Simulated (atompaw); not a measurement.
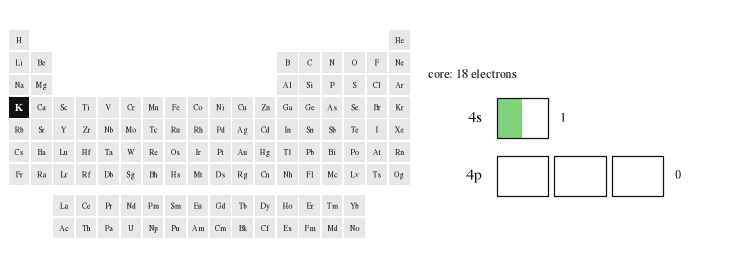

*Left, the place of potassium in the periodic table; right, the valence shells of the reference configuration: a box for each of the 2l + 1 orbitals, shaded by the share of the shell that is filled, with the electron count at the right.*

## Run report: K, pseudopotential generation

Potassium (K, Z = 19), core [Ar], reference valence 4s1 4p0, valence charge 1. Computed at this level: PAW (atompaw) potential, PBE, scalar-relativistic, made with atompaw 4.2.0.5.

## The input
```
K 19
GGA-PBE scalarrelativistic loggrid 1500 logderivrange -2 5 176
4 4 0 0 0 0
4 0 1
4 1 0
0 0 0
c
c
c
v
c
c
v
3
3.00 2.95 2.90 1.70
y
0.65
n
y
0.4
n
y
0.1
n
y
0.25
y
1.9
n
custom polynom2 7 10 vanderbiltortho sinc
bessel
3.00
3.00
3.00
3.00
3.00
3.00
3.00
```

The lines that ask for output files, and the closing END, are left off the end of the input.

Hardware: 1 CPU thread, shared host.

Command:
```bash
atompaw < K.input > K.log
```

## Log
```
 Completed calculations for K (AE)

 Exchange-correlation type: GGA, Perdew-Burke-Ernzerhof

 Radial integration grid is logarithmic
 r0 =   4.2633078E-04 h =   8.1002849E-03   n =      1500 rmax =   8.0000000E+01

 Scalar relativistic calculation

 AEatom converged in  33 iterations
   nz     =  19.00
   delta  =       4.954536812011E-17

 All Electron Orbital energies:
  n  l      occupancy      energy
  1  0      2.0000000E+00 -2.5888078E+02
  2  0      2.0000000E+00 -2.5974826E+01
  3  0      2.0000000E+00 -2.5976725E+00
  4  0      1.0000000E+00 -1.7044591E-01
  2  1      6.0000000E+00 -2.0588352E+01
  3  1      6.0000000E+00 -1.3827710E+00
  4  1      0.0000000E+00 -5.9135176E-02

 Total energy
   Total                    :    -1204.17354431417743

 ---
 Completed calculations for K (SC)

 Exchange-correlation type: GGA, Perdew-Burke-Ernzerhof

 Radial integration grid is logarithmic
 r0 =   4.2633078E-04 h =   8.1002849E-03   n =      1500 rmax =   8.0000000E+01

 Scalar relativistic calculation

 SCatom converged in   2 iterations
   nz     =  19.00
   delta  =       4.035551315704E-17

 Valence Electron Orbital energies:
  n  l      occupancy      energy
   4  0      1.0000000E+00 -1.7044591E-01
   4  1      0.0000000E+00 -5.9135176E-02

 Total energy
   Total                    :    -1204.17354431443368
   Valence                  :      -66.76826612574433

 PAW parameters:
       lmax =            3
         rc =    3.0079984060674043
        irc =         1095
   rc_shape =    2.9596528813239273
    rc_vloc =    2.9120842714003867
    rc_core =    1.7059920484038669
   Vloc: truncated form - Vps(r)=A.sin(qr)/r for r<rc
   Projector type: improved polynomial pseudization + Vanderbilt ortho.
   Sinc^2 compensation charge shape zeroed at   2.9597E+00

 Number of basis functions     7
 No.   n  nodes  l      Energy         Cp coeff         Occ
  1    4    3    0   -0.1704459E+00  0.3228787E+03  0.1000000E+01
  2  999    4    0    0.6500000E+00  0.1765849E+02  0.0000000E+00
  3    4    2    1   -0.5913518E-01  0.4107866E+04  0.0000000E+00
  4  999    3    1    0.4000000E+00  0.1403166E+03  0.0000000E+00
  5  999    0    2    0.1000000E+00 -0.1400625E+01  0.0000000E+00
  6  999    0    3    0.2500000E+00 -0.1071059E+04  0.0000000E+00
  7  999    1    3    0.1900000E+01 -0.1804553E+03  0.0000000E+00

 Eigenvalues of overlap operator (in the basis of projectors):
    1        3.84177448E-01
    2        9.68585394E-01
    3        1.92761537E+00
    4        3.85193684E+00
    5        6.78580533E+02
    6        1.24674973E+03
    7        1.23281194E+05

 Orbital leakage outside PAW augmentation regions
   orb  is_core?  %out_of_sphere
   1 0    T           0.00
   2 0    T           0.00
   3 0    T           0.46
   4 0    F          87.27
   2 1    T           0.00
   3 1    T           2.04
   4 1    F          96.86

 Summary of PAW energies
   Total valence energy     :    -66.76826490678734
   Smooth energy            :     -7.58696967461320
   One center               :    -59.18129523217414
   Smooth kinetic           :      0.09309197255286
   Vloc energy              :      0.01977116556410
   Smooth exch-corr         :     -8.04508236789573
   One-center xc            :    -58.66432588464190
```

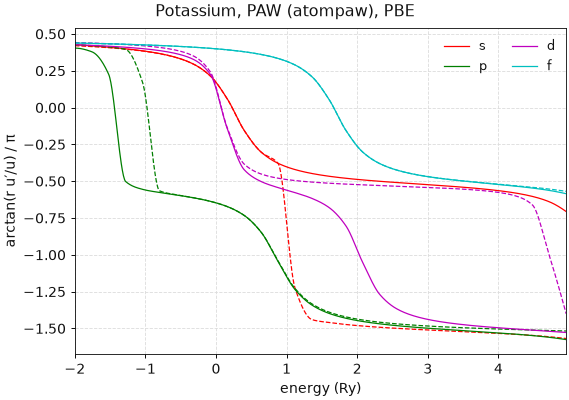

*Unwrapped phase arctan(r u′/u) in units of π against energy, all-electron (solid) and pseudo (dashed); the pseudo phase is matched to the all-electron one at the reference energy. Here u = r R(r). A near-vertical step is a level narrower than the spacing of the points behind the curves.*

- First channel to depart above its reference energy: the d channel: its phase error passes 0.05 rad 0.1 Ry above its reference energy, against 1.2 Ry for s.
- Range over which the phases agree within 0.05 rad: s: up to about 1.0 Ry; p: between about -0.8 and 3.1 Ry; d: between about -0.0 and 0.2 Ry; f: up to about 4.9 Ry. The potential isn't sound: its ghost test gives ghost state below the valence levels: p at -13.5 eV.

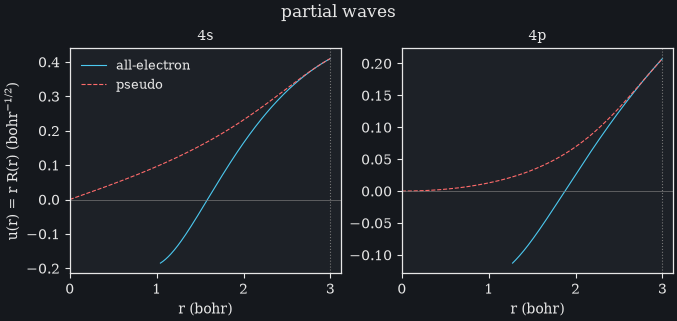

*Pseudo-waves (dashed) against the all-electron radial functions (solid). Dotted lines mark the matching radii. The innermost oscillations of some all-electron curves aren't drawn.*

Pseudo-waves: 4s has no node; 4p has no node.

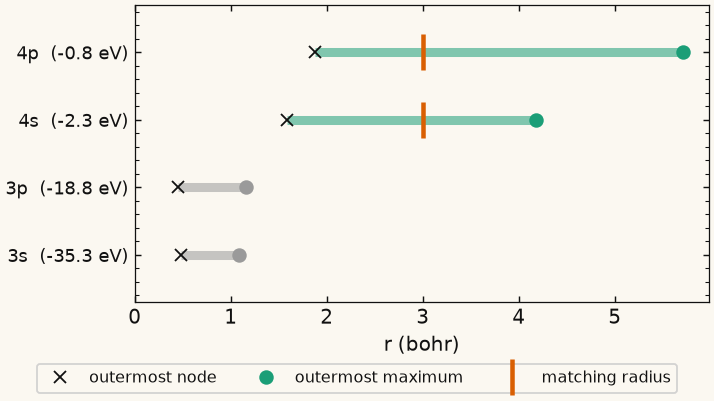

*Outer shells of the all-electron reference atom: each bar runs from the outermost node (or the nucleus) to the outermost maximum of u(r); the tick is the radius chosen for the pseudo-wave. Shells without a tick have no pseudo-wave of their own. Levels, nodes and maxima are from ld1.x, scalar-relativistic.*

- Radii against the shells: 4s: 3.00 bohr, between node and maximum; 4p: 3.00 bohr, between node and maximum.

## Summary

- outcome: generated, with a ghost state
- cutoffs needed: 6 Ry or less and 6 Ry or less (the cutoffs, on a coarse ladder, from which the occupation-weighted sum of valence levels, in a spherical-Bessel basis at the reference potential, stays within 10 and 1 mRy of its value at 400 Ry); ghost states and empty shells don't enter this sum
- ghost test: ghost state below the valence levels: p at -13.5 eV (spherical-Bessel basis up to 400 Ry, 20 bohr box)
- lowest eigenvalue of the overlap operator S in a Bessel basis (separate test): 0.48 (s channel)
- overlap eigenvalues printed by atompaw (projector basis): 0.384, 0.969, 1.93, 3.85, 679, 1.25e+03, 1.23e+05
- share of each valence orbital outside the PAW sphere: 4s 87 %, 4p 97 %
- clearest signs, in the scattering phases, of states that the all-electron atom lacks: s near 1.1 Ry
- range over which the phases arctan(r u′/u) at the test radius agree within 0.05 rad (a looser test near the poles than one of phase shifts): s: up to about 1.0 Ry; p: between about -0.8 and 3.1 Ry; d: between about -0.0 and 0.2 Ry; f: up to about 4.9 Ry
- valence energy, all-electron and PAW: −66.7683 and −66.7683 Ry
- wall time: 3.7 s

## Remarks

The potential has a bound ghost state, so it can't be used as it stands. The largest overlap eigenvalue is huge, which shows projectors of very large norm; these can arise where the partial waves of a channel are much alike inside the sphere.
